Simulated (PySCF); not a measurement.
# NMR shielding calculation, with input and output: C6H12O2Si

The run: NMR shielding calculation of C6H12O2Si. Method and program: GIAO WP04/cc-pVDZ NMR shielding, non-relativistic, gas phase (PySCF 2.14.0).

The geometry comes from this level: GFN2-xTB. Figures and captions count atoms from 1; the log counts them from 0 in places.

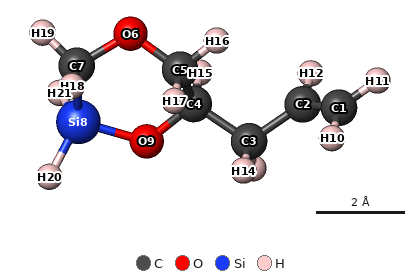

Figure 1. The structure (ball-and-stick view, seen at a tilt; atoms are numbered from 1 in the order of the input).

**Summary**

```json
{"quantity": "outcome", "value": "converged"}
{"quantity": "total energy", "value": "−687.981048 hartree"}
{"quantity": "HOMO", "value": "−7.73 eV"}
{"quantity": "LUMO", "value": "−1.64 eV"}
{"quantity": "dipole moment", "value": "0.46 D"}
{"quantity": "isotropic shielding, C", "value": "58.4 to 145.3 ppm"}
{"quantity": "isotropic shielding, O", "value": "304.3 to 304.6 ppm"}
{"quantity": "isotropic shielding, Si", "value": "452.3 ppm"}
{"quantity": "isotropic shielding, H", "value": "26.3 to 30.0 ppm"}
{"quantity": "hardware", "value": "1 CPU thread, shared host"}
{"quantity": "wall time", "value": "34 s"}
{"quantity": "peak memory", "value": "0.91 GiB"}
```

**Input**
```
{"job": {"xc": "WP04", "basis": "cc-pVDZ", "kind": "nmr", "pop": false}, "charge": 0, "multiplicity": 1}
C      3.415735    -0.185081     0.202557
C      2.416146    -0.752633    -0.445505
C      1.126342    -1.169994     0.183081
C     -0.080566    -0.519761    -0.499855
C     -0.086540     0.997920    -0.290724
O     -1.157150     1.636722    -0.930222
C     -2.405492     1.445084    -0.259589
Si    -2.728073    -0.437045    -0.155291
O     -1.253899    -1.093867     0.026306
H      3.360589     0.023583     1.258250
H      4.333036     0.088799    -0.289620
H      2.496391    -0.952102    -1.506333
H      1.007599    -2.253374     0.092605
H      1.114848    -0.915555     1.244338
H     -0.051136    -0.719563    -1.580177
H      0.825070     1.422581    -0.718609
H     -0.109040     1.204995     0.790149
H     -2.354325     1.924778     0.728310
H     -3.131376     1.995039    -0.856389
H     -3.408200    -0.849860     1.061892
H     -3.338882    -0.873722    -1.412766
```

The first line tells a small driver script what to run in PySCF; the rest is the geometry in Å.

Launch command:
```bash
OMP_NUM_THREADS=1 python <driver script> task.json out
```

**What the program printed**
```
coarse grid: 17752 points
cycle   1  E = -687.6475827311  dE =  1.182e+00  |g| = 1.222e+00  |ddm| = 9.560e+00
cycle   2  E = -686.9555242586  dE =  6.921e-01  |g| = 2.197e+00  |ddm| = 5.027e+00
cycle   3  E = -687.9376161618  dE = -9.821e-01  |g| = 2.332e-01  |ddm| = 3.339e+00
cycle   4  E = -687.9484267075  dE = -1.081e-02  |g| = 9.541e-02  |ddm| = 5.455e-01
cycle   5  E = -687.9507914405  dE = -2.365e-03  |g| = 1.593e-02  |ddm| = 1.976e-01
cycle   6  E = -687.9508512133  dE = -5.977e-05  |g| = 6.844e-03  |ddm| = 4.019e-02
cycle   7  E = -687.9508625955  dE = -1.138e-05  |g| = 1.915e-03  |ddm| = 1.275e-02
cycle   8  E = -687.9508634494  dE = -8.539e-07  |g| = 7.062e-04  |ddm| = 3.697e-03
final grid: 166056 points
cycle   9  E = -687.9810181739  dE = -6.300e-05  |g| = 1.090e-02  |ddm| = 9.063e-02
cycle  10  E = -687.9809884568  dE =  2.972e-05  |g| = 1.605e-02  |ddm| = 4.485e-02
cycle  11  E = -687.9810466817  dE = -5.822e-05  |g| = 2.664e-03  |ddm| = 2.507e-02
cycle  12  E = -687.9810483020  dE = -1.620e-06  |g| = 3.870e-04  |ddm| = 4.418e-03
cycle  13  E = -687.9810483320  dE = -3.002e-08  |g| = 2.083e-04  |ddm| = 9.079e-04
cycle  14  E = -687.9810483425  dE = -1.043e-08  |g| = 4.789e-05  |ddm| = 3.430e-04
cycle  15  E = -687.9810483430  dE = -5.664e-10  |g| = 1.169e-05  |ddm| = 1.076e-04
```

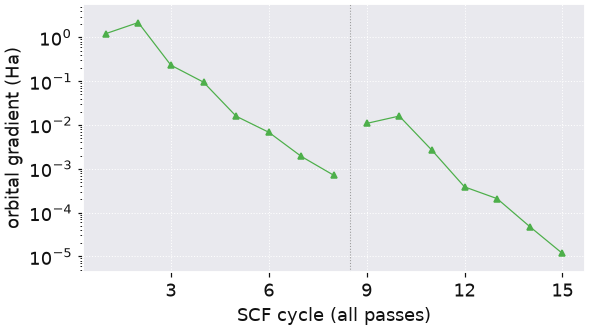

Figure 2. Convergence of the self-consistent field: orbital gradient against the SCF cycle. The dotted line marks the change from a coarse to the final integration grid. The first 8 cycles use a coarse grid, the final grid takes over at cycle 9, and the field converges after 15 cycles in all.

```
converged SCF energy = -687.9810483430

GIAO shielding tensors (ppm)
atom      isotropic    diamagn.    paramagn.     s11        s22        s33       span
  0 C       77.339     255.075    -177.736    -24.531     92.647    163.900    188.430
  1 C       58.389     254.488    -196.099    -50.311     61.399    164.078    214.388
  2 C      145.281     251.979    -106.698    124.577    145.188    166.078     41.501
  3 C      115.854     252.093    -136.238     98.745    111.015    137.802     39.057
  4 C      115.766     254.980    -139.214     89.951    107.124    150.224     60.273
  5 O      304.277     395.021     -90.743    272.610    284.134    356.089     83.479
  6 C      130.253     245.713    -115.460    103.592    107.702    179.466     75.875
  7 Si     452.304     883.256    -430.952    424.885    444.125    487.902     63.017
  8 O      304.617     394.352     -89.735    269.298    321.353    323.202     53.904
  9 H       27.008      34.414      -7.406     23.443     26.508     31.072      7.630
 10 H       27.130      27.340      -0.210     24.250     26.371     30.768      6.518
 11 H       26.339      31.629      -5.290     23.530     25.813     29.674      6.144
 12 H       29.488      30.290      -0.803     26.004     29.120     33.339      7.335
 13 H       30.010      36.935      -6.925     27.521     29.848     32.662      5.142
 14 H       28.129      35.297      -7.168     24.991     27.262     32.135      7.144
 15 H       28.289      35.915      -7.626     23.021     29.018     32.828      9.807
 16 H       28.995      38.135      -9.140     24.547     29.517     32.922      8.375
 17 H       28.663      31.228      -2.564     24.646     27.442     33.902      9.257
 18 H       28.639      27.915       0.724     25.563     26.808     33.546      7.982
 19 H       27.981      31.450      -3.469     24.372     25.851     33.720      9.349
 20 H       27.605      30.977      -3.372     23.928     25.389     33.497      9.569
```

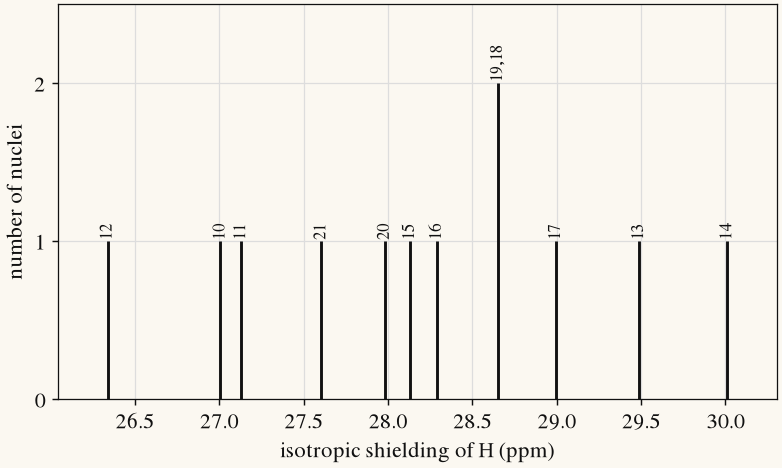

Figure 3. Isotropic shieldings of the hydrogen nuclei in this fixed geometry, labelled by atom number; shielding grows to the right, so chemical shift grows to the left. The least shielded is H12 (26.3 ppm), the most shielded H14 (30.0 ppm).

Hardware used: one thread of Intel Xeon at 2.8 GHz. The machine was shared with other jobs.
